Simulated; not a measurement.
**BNH$_{2}$: one change and its effect**

System: BNH$_{2}$, charge +1, multiplicity 2.
Method of the first run: UKS PBE-D4/def2-TZVPP.

Text and figures count atoms from 1; the logs count them from 0 in places.

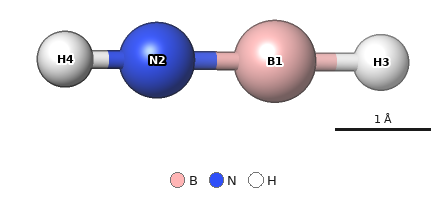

The starting structure (ball-and-stick view, seen at a tilt; atoms are numbered from 1 in the order of the input). Bond lengths as drawn: B–H 1.17 Å, B–N 1.30 Å and H–N 1.01 Å.

## Input, the first run
```yaml
crystal:
  periodic: [false, false, false]
  atoms:
    - { symbol: B, position_ang: [0.70624484, 0.06528632, -0.16635988] }
    - { symbol: "N", position_ang: [-0.59200052, 0.03412793, -0.04310761] }
    - { symbol: H, position_ang: [1.87335478, 0.09316836, -0.2770775] }
    - { symbol: H, position_ang: [-1.6019491, 0.01071738, 0.05256498] }
magnetization:
  spin_polarized: true
  initial_magnetization: 1
total_charge: 1
basis:
  gaussian: { orbitals: def2-TZVPP }
hamiltonian:
  xc: pbe
  dispersion: d4
relax:
  f_tol: 0.002
  max_steps: 150
```

Launched with:
```bash
dft run input.yaml --threads 2 --pin off --max-ram 5120MiB --backend cpu --events-out ev --progress --plain --runs-dir out
```

Hardware: 2 threads of Oxide Virtual Turin-like (Zen 5), 32 GiB of memory available, shared host.

## Output, shortened to warnings, some set-up lines, iterations and results (the first run)
```
[...]
mean field evaluation 1: about -2151.6248 eV, gradient 8.5e1 eV
mean field evaluation 2: about -1985.2997 eV, gradient 1.5e2 eV
mean field evaluation 4: about -2171.5430 eV, gradient 5.0e1 eV
mean field evaluation 8: about -2185.3379 eV, gradient 1.6e-1 eV
mean field evaluation 16: about -2185.3307 eV, gradient 4.3e-3 eV
[... 8 lines ...]
relax step   4: F+E_penalty+E_count = -2185.35661791 eV  Δ(F+E_penalty+E_count) = -1.202e-7 eV  max|allowed force component| = 1.012e-3 eV/Å  Δτ_max = 0.0001 Å  (194 SCF …
mean field evaluation 192: about -2185.3357 eV, gradient 6.4e-8 eV
mean field evaluation 224: about -2185.3357 eV, gradient 1.4e-4 eV
mean field evaluation 256: about -2185.3357 eV, gradient 4.5e-3 eV
mean field evaluation 288: about -2185.3354 eV, gradient 2.7e-1 eV
mean field -2185.33571534 eV, -80.3096062649 hartree, gradient 5.2e-9 eV, S^2 0.753293; 4 other end points of the search recorded, 0 dependent functions left out
the calculation of the forces begins
reference -2185.33574383 eV, -80.3096073120 hartree; 7, 6 occupied and 83, 84 virtual orbitals, 442 factors
Total energy: -2185.35664662 eV, -80.3103754753 hartree
Atom 0 at     0.711814     0.065413    -0.166907 Å, force    -0.000023    -0.000301    -0.000073 eV/Å
Atom 1 at    -0.596131     0.034125    -0.042721 Å, force     0.000037     0.000715     0.000254 eV/Å
Atom 2 at     1.884827     0.093417    -0.278151 Å, force    -0.000001    -0.000008    -0.000025 eV/Å
Atom 3 at    -1.614860     0.010345     0.053800 Å, force    -0.000013    -0.000406    -0.000156 eV/Å
Dipole moment:     0.033318     0.000951    -0.003257 e Å
```

The input of the second run differs as follows (lines with − go, lines with + come):
```diff
-  xc: pbe
+  xc: { name: B3LYP }
```

Predict how the results change.

The total energies belong to different methods, so their difference says nothing on which is more stable or more accurate. The functional changes from PBE to B3LYP. On the same kind of shared host the second run took about 0.69 times as long.

## Output, shortened to warnings, some set-up lines, iterations and results (the second run)
```
[...]
mean field evaluation 1: about -2158.1473 eV, gradient 7.9e1 eV
mean field evaluation 2: about -2035.0755 eV, gradient 1.3e2 eV
mean field evaluation 4: about -2183.0835 eV, gradient 3.1e1 eV
mean field evaluation 8: about -2188.6588 eV, gradient 1.0e-1 eV
mean field evaluation 16: about -2188.6577 eV, gradient 5.8e-4 eV
[... 5 lines ...]
mean field evaluation 128: about -2188.6581 eV, gradient 1.3e-5 eV
relax step   3: F+E_penalty+E_count = -2188.69210948 eV  Δ(F+E_penalty+E_count) = -2.184e-5 eV  max|allowed force component| = 7.554e-4 eV/Å  Δτ_max = 0.0008 Å  (179 SCF …
mean field evaluation 160: about -2188.6581 eV, gradient 1.4e-6 eV
mean field evaluation 192: about -2188.6502 eV, gradient 1.5e0 eV
mean field evaluation 224: about -2188.6581 eV, gradient 8.0e-5 eV
mean field -2188.65807233 eV, -80.4317006326 hartree, gradient 2.8e-10 eV, S^2 0.753505; 3 other end points of the search recorded, 0 dependent functions left out
the calculation of the forces begins
reference -2188.65824221 eV, -80.4317068753 hartree; 7, 6 occupied and 83, 84 virtual orbitals, 442 factors
Total energy: -2188.69227936 eV, -80.4329577175 hartree
Atom 0 at     0.707984     0.065349    -0.166516 Å, force    -0.000755    -0.000077     0.000207 eV/Å
Atom 1 at    -0.590766     0.034178    -0.043233 Å, force     0.000675     0.000267    -0.000263 eV/Å
Atom 2 at     1.870135     0.093072    -0.276776 Å, force     0.000137    -0.000031    -0.000045 eV/Å
Atom 3 at    -1.601702     0.010702     0.052545 Å, force    -0.000057    -0.000160     0.000101 eV/Å
Dipole moment:     0.053683     0.001559    -0.005156 e Å
```

## The two runs side by side

| quantity | the first run | the second run |
| --- | --- | --- |
| outcome | converged | converged |
| total energy (hartree) | −80.310375 | −80.432958 |
| ⟨S²⟩ | 0.753 | 0.754 |
| largest force (eV/Å) | 0.001 | 0.001 |
| basis functions | 90 | 90 |
| wall time (shared host) | 68 s | 46 s |
